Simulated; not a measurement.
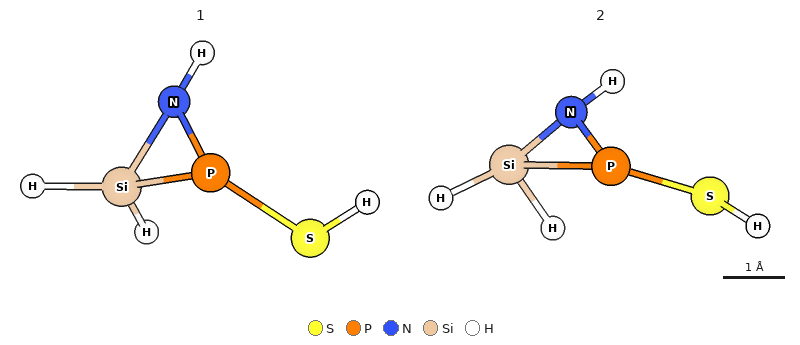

Two geometries of SiPNH4S (coarse preliminary run), drawn at one scale. One is the start of a relaxation, the other its converged end. The picture is a ball-and-stick view, seen at a tilt.

Level of theory: RKS PBE-D4/def2-SVP. Set-up: force threshold 0.03 eV/Å; at most 200 steps.

> Which of the two is the end point?

Structure 1 is the relaxed one. The start comes from a force field. The largest move after the best rigid fit is that of the S atom, 0.72 Å. Largest moves by element: S 0.72 Å, H 0.51 Å, Si 0.51 Å, N 0.19 Å, P 0.11 Å. Among the contacts that change: P–Si 2.607 → 2.241 Å, N–P 1.605 → 1.774 Å, P–S 2.052 → 2.201 Å, N–Si 1.590 → 1.736 Å. Among the angles between lasting bonds that change: P–N–Si 109.4° → 79.3°, P–Si–H 97.5° → 123.7°, Si–N–H 116.3° → 140.5°. Among other motions, torsion angles change about P–S by about 50°. After 17 accepted moves (18 points after the start) the energy has fallen by 225.2 kJ/mol. Largest force component: 6 eV/Å at the start, 0.019 eV/Å at the end. The line search rejected the trial step at point 13 of the run, counted from 0.

The run behind this (8 atoms in its input) took 26 s on 2 threads of Arm Neoverse V2. The command was `dft run in.yaml --threads 2 --pin off --events-out ev --progress --plain --max-ram 4352MiB`. The host was shared, so the time is rough. The program was a development build.
